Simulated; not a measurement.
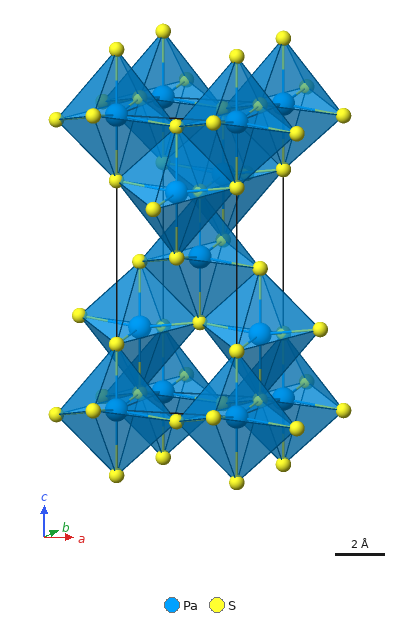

Figure 1. The starting structure (polyhedral view of the cell 2 times as large as that of the calculation, set on its symmetry axes, seen slightly off an axis; polyhedra are completed across the faces of the cell).

Run report: PaS2, geometry relaxation (part 1 of 2)

System: PaS2 (I4₁/amd, 6 atoms in the cell).
Method: DFT PBE, scalar-relativistic, plane waves, PAW, spin-polarised.

The structure was built on a prototype by a generator; it need not be a known phase. It belongs to a series of runs on one base structure; here: volume 28.779 Å³/atom.

## The input
```yaml
crystal:
  lattice:
    - [-2.6526657818, 2.6526657818, 6.1348153835]
    - [2.6526657818, -2.6526657818, 6.1348153835]
    - [2.6526657818, 2.6526657818, -6.1348153835]
  atoms:
    - { symbol: Pa, position: [0.75, 0.25, 0.5], spin: 0.05 }
    - { symbol: Pa, position: [0.0, 0.0, 0.0], spin: 0.05 }
    - { symbol: S, position: [0.222326163, 0.222326163, 0.0] }
    - { symbol: S, position: [0.527673837, 1.027673837, 0.5] }
    - { symbol: S, position: [0.777673837, 0.777673837, 0.0] }
    - { symbol: S, position: [-0.027673837, 0.472326163, 0.5] }
basis:
  ecutwfc: 420
  ecutrho_ratio: 4
kpoints:
  mp_grid: { grid: [6, 6, 6] }
hamiltonian:
  xc: pbe
scf:
  occupations: { method: gaussian, width: 0.05 }
output:
  forces: true
  stress: true
  eigenvalues: true
  populations: true
magnetization:
  spin_polarized: true
relax:
  f_tol: 0.01
  max_steps: 40
  cell: { stress_tol: 0.1, fix: [volume] }
```

Machine: 4 threads of Intel Xeon (Sapphire Rapids), 192 GiB of memory available, shared host.

Run as:
```bash
dft run input.yaml --threads 4 --pin off --max-ram 8192MiB --backend cpu --events-out ev --progress --plain --runs-dir out
```

## Output
```
Warning: where an SCF of this run starts from atoms to list the orders of its open shells, Pa (sites 0, 1, from 0) starts with 1.24 μB on its 5f shell, in the place of the 0.05 μB that the deck gives it: an open f shell starts with all that it can hold by Hund's first rule. To start from spheres of the given moment, type scf.initial_density.shell_occupations: []
Pa: projections on atomic orbitals take those of the free atom [Xe 4f14 5d10] 5f2 6s2 6p6 6d1 7s2, of charge +0.00 (hamiltonian.pseudopotentials.projection_atoms); the dataset's partial waves leave at most 6.5e-5 of an orbital's norm unspanned inside its sphere
band count auto-derived: 43 (N_el = 50.0; filled up to band 25; 32 by the electrons, moments and atoms)
Engine: dft, x86_64-unknown-linux-gnu
Pseudopotentials: kind: paw
Pseudopotential: Pa, paw, valence charge 13, recommended cutoff 420 eV (normal), Pa.paw
Pseudopotential: S, paw, valence charge 6, recommended cutoff 420 eV (normal), S.paw
Functional definition: PBE
  parameter kappa = 0.804
  parameter beta = 0.06672455060314922
  exchange = pbe_x(kappa = kappa, mu = beta*pi^2/3)
  correlation = pbe_c(beta = beta)
Crystal: 6 atoms, lattice volume = 172.674 Å³
Basis set: ecut = 420 eV, 3341 PW (Γ), exchange–correlation on 100×100×100 points (8 copies of the dense FFT grid, shifted against one another)
Bands: 43, of which v1, the nominal top of the filled ones, is band 25 counted from 1 (24 counted from 0)
Symmetry: 16 space group operations
Space group: I41/amd (ITA 141), of the structure as read, at distance tolerance 5.6e-5 Å
Magnetic group: BNS 141.551 (UNI 1211), of the structure as read, at distance tolerance 5.6e-5 Å
k-points: 30 of 216
Non-local potential: Pa, projectors of the file, l = 0: 3, l = 1: 2, l = 2: 2, l = 3: 3
Non-local potential: S, projectors of the file, l = 0: 2, l = 1: 2, l = 2: 2
PAW form: soft (Blöchl's): semilocal exchange-correlation on the pseudo side does not see the compensation charge
PAW one-centre angular grid: Pa, 590 points (default); XC on 64 Gauss nodes
PAW one-centre angular grid: S, 110 points (default); XC on 64 Gauss nodes
Initial density: superposition of atomic densities (chi_scale 0.1, normalization cell, long waves kept (reshape's long-wave potential 0.00 eV rms))
Starting moments: Σ|m| = 0.1 μB on 2 of 6 sites
Initial wavefunctions: pseudopotential atomic-orbital guess
Functional: x = pbe(κ = 0.804, μ = 0.2195149727645171), c = pbe(β = 0.06672455060314922)
SCF iter   1: F=—  HF=-30914.214925 eV  |F-HF|=—  |Δ(HF+E_count)|=         —  Δρ=4.06e-2 (↑4.06e-2 ↓2.96e-2)  dr2=2.87e0  dr2_m=1.51e0  M=0.118 μB ∫|m|=0.289 μB  β_m=0.30  ethr=3.10e-3  ⟨swp⟩=6.0  Hψ=10761  notcnv=0
Mixer restart at iter 1: flushing history
preconditioner: auto → Kerker (q_TF=auto, 2.219 Å⁻¹)  [metal: Δε(μ)=0.009 eV  Ē_g=7.103 eV  σ=0.050 eV  W_gap=0.10  n_scr=32 (ndim 8)  ℏωp=16.5 eV  f_vac=0.021  D(μ)=4.24/eV (n_scr^D=32)]
spin=Collinear: Kerker preconditioning applied to the charge; magnetization (m = ρ↑ − ρ↓) channel mixes plain (no charge-response kernel on spin).
SCF iter   2: F=—  HF=-30913.696623 eV  |F-HF|=—  |Δ(HF+E_count)|=   5.18e-1  Δρ=2.86e-2 (↑2.86e-2 ↓2.24e-2)  dr2=1.59e0  dr2_m=7.84e-1  M=0.072 μB ∫|m|=0.215 μB  β_m=0.65  ethr=3.10e-3  ⟨swp⟩=2.0  Hψ=3519  notcnv=0  defer=571
SCF iter   3: F=—  HF=-30913.252350 eV  |F-HF|=—  |Δ(HF+E_count)|=   4.44e-1  Δρ=3.41e-3 (↑3.14e-3 ↓3.41e-3)  dr2=2.08e-1  dr2_m=2.45e-4  M=0.004 μB ∫|m|=0.036 μB  β_m=0.82  ethr=3.10e-3  ⟨swp⟩=2.1  Hψ=4011  notcnv=0  defer=591
SCF iter   4: F=—  HF=-30913.290073 eV  |F-HF|=—  |Δ(HF+E_count)|=   3.77e-2  Δρ=1.56e-3 (↑1.46e-3 ↓1.56e-3)  dr2=6.20e-2  dr2_m=1.39e-5  M=0.000 μB ∫|m|=0.005 μB  β_m=0.91  ethr=4.15e-4  ⟨swp⟩=3.0  Hψ=4631  notcnv=0  defer=546
SCF iter   5: F=—  HF=-30913.280071 eV  |F-HF|=—  |Δ(HF+E_count)|=   1.00e-2  Δρ=7.22e-4 (↑6.76e-4 ↓7.22e-4)  dr2=4.72e-3  dr2_m=1.14e-5  M=-0.000 μB ∫|m|=0.006 μB  β_m=0.96  ethr=1.24e-4  ⟨swp⟩=2.5  Hψ=4871  notcnv=0  defer=484
SCF iter   6: F=—  HF=-30913.290397 eV  |F-HF|=—  |Δ(HF+E_count)|=   1.03e-2  Δρ=3.92e-4 (↑3.48e-4 ↓3.92e-4)  dr2=1.62e-3  dr2_m=1.85e-6  M=-0.000 μB ∫|m|=0.001 μB  β_m=0.98  ethr=9.44e-6  ⟨swp⟩=2.1  Hψ=4828  notcnv=0  defer=459
SCF iter   7: F=—  HF=-30913.293001 eV  |F-HF|=—  |Δ(HF+E_count)|=   2.60e-3  Δρ=8.63e-5 (↑8.63e-5 ↓8.61e-5)  dr2=7.46e-5  dr2_m=5.59e-8  M=-0.000 μB ∫|m|=0.000 μB  β_m=0.99  ethr=3.25e-6  ⟨swp⟩=2.0  Hψ=4697  notcnv=0  defer=459
SCF iter   8: F=—  HF=-30913.293153 eV  |F-HF|=—  |Δ(HF+E_count)|=   1.52e-4  Δρ=2.65e-5 (↑2.53e-5 ↓2.65e-5)  dr2=8.28e-6  dr2_m=1.26e-8  M=0.000 μB ∫|m|=0.000 μB  β_m=0.99  ethr=1.49e-7  ⟨swp⟩=2.4  Hψ=3986  notcnv=0  defer=459
SCF iter   9: F=—  HF=-30913.293176 eV  |F-HF|=—  |Δ(HF+E_count)|=   2.31e-5  Δρ=9.09e-6 (↑8.48e-6 ↓9.09e-6)  dr2=8.69e-7  dr2_m=9.36e-10  M=0.000 μB ∫|m|=0.000 μB  β_m=1.00  ethr=1.66e-8  ⟨swp⟩=2.0  Hψ=3538  notcnv=0  defer=459
SCF iter  10: F=—  HF=-30913.293178 eV  |F-HF|=—  |Δ(HF+E_count)|=   2.24e-6  Δρ=2.06e-6 (↑1.90e-6 ↓2.06e-6)  dr2=3.92e-8  dr2_m=7.28e-11  M=0.000 μB ∫|m|=0.000 μB  β_m=1.00  ethr=1.74e-9  ⟨swp⟩=2.0  Hψ=4120  notcnv=0  defer=459
SCF iter  11: F=-30913.293179 eV  HF=-30913.293179 eV  |F-HF|=8.04e-9  |Δ(HF+E_count)|=   1.13e-7  Δρ=1.34e-6 (↑1.34e-6 ↓1.30e-6)  dr2=2.06e-8  dr2_m=1.66e-12  M=-0.000 μB ∫|m|=0.000 μB  ethr=7.83e-11  ⟨swp⟩=8.4  Hψ=11786  notcnv=0
WARN: the starting moments were not kept: the SCF closed with an absolute magnetisation of 1.3e-6 μB, where they sum to 0.1 μB in size (2 sites). That is at most 0.1 of that sum. Measured as dr2_m measures the in/out step, that magnetisation stands 8.6e-14 eV from none, at or under the dr2_threshold of 1.0e-7 eV: it is no larger than a step whose dr2_m would equal this threshold. The system may hold no moment; this SCF shows only that its start led to no more than that. To try another start: raise the starting moments (crystal.atoms[].spin, magnetization.per_species, magnetization.initial_magnetization, or on a non-collinear deck that types none of these the spinor_matrix: blocks that start its atoms; where the total moment is fixed, keep their sum and leave initial_magnetization as it is; typed ones take the place of any that the run laid by itself, positive ones on a crystal's lanthanoids without a Hubbard term where scf.initial_density.shell_occupations: [] is typed) or, if the notice of its spin-set hold's release reads "site moments contracting" or "site moments show no strong build", lengthen the hold (scf.mixing.spin_hold: { on: { confirm: 4 } }). Each may lead to a state that holds a moment. A second SCF, from the converged charge density, with the starting moments and any scf.initial_density.shell_occupations laid on it anew, would have followed, and was not run: the deck does not ask for one (magnetization.retry_lost_moments is false, the default). To let it run, set magnetization.retry_lost_moments: true and run the deck again, where that key's refused combinations let it; where memory then withholds it, that run's warning says so.
SCF 1 converged in 11 iterations: F = -30913.293179 eV  dr2 = 2.06e-8
  greatest PAW one-centre occupation: 0.984 electrons in one spin orbital (limit 2), on the Pa atom at site 1 (counted from 0), in its partial waves of l = 0
relax step   1: F+E_penalty+E_count = -30913.29317851 eV  Δ(F+E_penalty+E_count) = +0.000e0 eV  max|allowed force component| = 1.838e-2 eV/Å  Δτ_max = 0.0000 Å  P = +0.092 GPa  Ω = 172.674 Å³  fix = [volume]  reactions: volume +0.092 GPa  (11 SCF iters, dr2 threshold 1.00e-7 eV, accepted)
Basis set: ecut = 420 eV, 3333 PW (Γ), exchange–correlation on 100×100×100 points (8 copies of the dense FFT grid, shifted against one another)
Initial density: handed on by an earlier stage of this run
Starting moments: Σ|m| = 0.1 μB on 2 of 6 sites; this step starts from the density that it was given
Initial wavefunctions: those handed on with the density
iter 1 solved again at ethr=6.62e-7 eV; its pass at ethr=3.10e-3 eV (dr2=3.31e-4 eV) is discarded
SCF iter   1: F=—  HF=-30913.292867 eV  |F-HF|=—  |Δ(HF+E_count)|=         —  Δρ=1.95e-4 (↑1.95e-4 ↓1.95e-4)  dr2=3.04e-4  dr2_m=8.26e-10  M=0.000 μB ∫|m|=0.000 μB  β_m=0.65  ethr=6.62e-7  ⟨swp⟩=2.8  Hψ=11661  notcnv=0
preconditioner: auto → Resta (q_TF=auto, 2.219 Å⁻¹)  ε∞=4.4  [insulator: Δε(μ)=0.143 eV  Ē_g=10.362 eV  σ=0.050 eV  W_gap=0.96  n_scr=32 (ndim 8)  ℏωp=19.2 eV  f_vac=0.075  D(μ)=0.40/eV (n_scr^D=0)  ε∞_Penn≈4.4]
spin=Collinear: Resta preconditioning applied to the charge; magnetization (m = ρ↑ − ρ↓) channel mixes plain (no charge-response kernel on spin).
SCF iter   2: F=—  HF=-30913.292955 eV  |F-HF|=—  |Δ(HF+E_count)|=   8.74e-5  Δρ=9.64e-5 (↑9.64e-5 ↓9.63e-5)  dr2=7.13e-5  dr2_m=2.11e-10  M=0.000 μB ∫|m|=0.000 μB  β_m=0.65  ethr=6.09e-7  ⟨swp⟩=2.2  Hψ=3282  notcnv=0
SCF iter   3: F=—  HF=-30913.292992 eV  |F-HF|=—  |Δ(HF+E_count)|=   3.70e-5  Δρ=1.94e-5 (↑1.94e-5 ↓1.94e-5)  dr2=3.23e-6  dr2_m=6.04e-12  M=0.000 μB ∫|m|=0.000 μB  β_m=0.82  ethr=1.43e-7  ⟨swp⟩=2.8  Hψ=4145  notcnv=0
SCF iter   4: F=—  HF=-30913.292996 eV  |F-HF|=—  |Δ(HF+E_count)|=   4.40e-6  Δρ=5.66e-6 (↑5.66e-6 ↓5.65e-6)  dr2=3.01e-7  dr2_m=1.90e-13  M=0.000 μB ∫|m|=0.000 μB  β_m=0.91  ethr=6.45e-9  ⟨swp⟩=2.0  Hψ=4114  notcnv=0
SCF iter   5: F=—  HF=-30913.292997 eV  |F-HF|=—  |Δ(HF+E_count)|=   5.00e-7  Δρ=9.23e-7 (↑9.23e-7 ↓9.22e-7)  dr2=6.38e-9  dr2_m=2.46e-14  M=-0.000 μB ∫|m|=0.000 μB  β_m=0.95  ethr=6.02e-10  ⟨swp⟩=2.0  Hψ=4114  notcnv=0
SCF iter   6: F=-30913.292997 eV  HF=-30913.292997 eV  |F-HF|=9.93e-10  |Δ(HF+E_count)|=   9.40e-9  Δρ=2.98e-7 (↑2.97e-7 ↓2.98e-7)  dr2=1.16e-9  dr2_m=1.28e-15  M=-0.000 μB ∫|m|=0.000 μB  ethr=1.28e-11  ⟨swp⟩=2.4  Hψ=7857  notcnv=0
the starting moments were not kept: the SCF closed with an absolute magnetisation of 7.2e-8 μB, where they sum to 0.1 μB in size (2 sites). That is at most 0.1 of that sum. Measured as dr2_m measures the in/out step, that magnetisation stands 4.8e-16 eV from none, at or under the dr2_threshold of 2.1e-8 eV: it is no larger than a step whose dr2_m would equal this threshold.
SCF 2 converged in 6 iterations: F = -30913.292997 eV  dr2 = 1.16e-9
relax step   2: F+E_penalty+E_count = -30913.29299663 eV  Δ(F+E_penalty+E_count) = +1.819e-4 eV  max|allowed force component| = 3.253e-2 eV/Å  Δτ_max = 0.0100 Å  P = -0.119 GPa  Ω = 172.674 Å³  fix = [volume]  (6 SCF iters, dr2 threshold 2.11e-8 eV, rejected (line search))
iter 1 solved again at ethr=2.40e-7 eV; its pass at ethr=3.10e-3 eV (dr2=1.20e-4 eV) is discarded
SCF iter   1: F=—  HF=-30913.293241 eV  |F-HF|=—  |Δ(HF+E_count)|=         —  Δρ=1.16e-4 (↑1.16e-4 ↓1.16e-4)  dr2=1.15e-4  dr2_m=1.74e-10  M=-0.000 μB ∫|m|=0.000 μB  β_m=0.65  ethr=2.40e-7  ⟨swp⟩=2.9  Hψ=11542  notcnv=0
preconditioner: auto → Resta (q_TF=auto, 2.219 Å⁻¹)  ε∞=4.4  [insulator: Δε(μ)=0.142 eV  Ē_g=10.376 eV  σ=0.050 eV  W_gap=0.95  n_scr=32 (ndim 8)  ℏωp=19.2 eV  f_vac=0.076  D(μ)=0.40/eV (n_scr^D=0)  ε∞_Penn≈4.4]
spin=Collinear: Resta preconditioning applied to the charge; magnetization (m = ρ↑ − ρ↓) channel mixes plain (no charge-response kernel on spin).
SCF iter   2: F=—  HF=-30913.293303 eV  |F-HF|=—  |Δ(HF+E_count)|=   6.14e-5  Δρ=5.70e-5 (↑5.70e-5 ↓5.69e-5)  dr2=2.50e-5  dr2_m=4.49e-11  M=-0.000 μB ∫|m|=0.000 μB  β_m=0.65  ethr=2.29e-7  ⟨swp⟩=2.4  Hψ=3360  notcnv=0
SCF iter   3: F=—  HF=-30913.293314 eV  |F-HF|=—  |Δ(HF+E_count)|=   1.16e-5  Δρ=1.17e-5 (↑1.17e-5 ↓1.17e-5)  dr2=1.16e-6  dr2_m=1.64e-12  M=-0.000 μB ∫|m|=0.000 μB  β_m=0.82  ethr=5.01e-8  ⟨swp⟩=2.7  Hψ=4080  notcnv=0
SCF iter   4: F=—  HF=-30913.293316 eV  |F-HF|=—  |Δ(HF+E_count)|=   1.65e-6  Δρ=3.70e-6 (↑3.70e-6 ↓3.69e-6)  dr2=1.42e-7  dr2_m=1.58e-13  M=-0.000 μB ∫|m|=0.000 μB  β_m=0.91  ethr=2.31e-9  ⟨swp⟩=2.0  Hψ=4106  notcnv=0
SCF iter   5: F=—  HF=-30913.293316 eV  |F-HF|=—  |Δ(HF+E_count)|=   2.08e-7  Δρ=1.01e-6 (↑1.01e-6 ↓1.01e-6)  dr2=9.78e-9  dr2_m=1.93e-14  M=0.000 μB ∫|m|=0.000 μB  β_m=0.86  ethr=2.85e-10  ⟨swp⟩=2.0  Hψ=4121  notcnv=0
SCF iter   6: F=—  HF=-30913.293316 eV  |F-HF|=—  |Δ(HF+E_count)|=   2.71e-9  Δρ=2.65e-7 (↑2.65e-7 ↓2.65e-7)  dr2=7.31e-10  dr2_m=2.18e-15  M=0.000 μB ∫|m|=0.000 μB  β_m=0.93  ethr=1.96e-11  ⟨swp⟩=2.0  Hψ=3923  notcnv=0
SCF iter   7: F=—  HF=-30913.293316 eV  |F-HF|=—  |Δ(HF+E_count)|=   1.08e-9  Δρ=1.67e-7 (↑1.67e-7 ↓1.67e-7)  dr2=3.11e-10  dr2_m=2.50e-16  M=0.000 μB ∫|m|=0.000 μB  β_m=0.96  ethr=1.46e-12  ⟨swp⟩=2.0  Hψ=3486  notcnv=0
SCF iter   8: F=-30913.293316 eV  HF=-30913.293316 eV  |F-HF|=8.00e-11  |Δ(HF+E_count)|=  1.20e-10  Δρ=8.97e-8 (↑8.97e-8 ↓8.97e-8)  dr2=9.04e-11  dr2_m=1.03e-17  M=-0.000 μB ∫|m|=0.000 μB  ethr=1.00e-12  ⟨swp⟩=4.0  Hψ=5867  notcnv=0
the starting moments were not kept: the SCF closed with an absolute magnetisation of 2.8e-9 μB, where they sum to 0.1 μB in size (2 sites). That is at most 0.1 of that sum. Measured as dr2_m measures the in/out step, that magnetisation stands 4.3e-19 eV from none, at or under the dr2_threshold of 2.4e-10 eV: it is no larger than a step whose dr2_m would equal this threshold.
SCF 3 converged in 8 iterations: F = -30913.293316 eV  dr2 = 9.04e-11
```

Cost: the PBE fixed-volume relaxation behind this (6 atoms in its input) needed 41 s of wall time on 4 threads of Intel Xeon Platinum 8488C (Sapphire Rapids). The machine was shared, so the time is rough. The program was a development build.
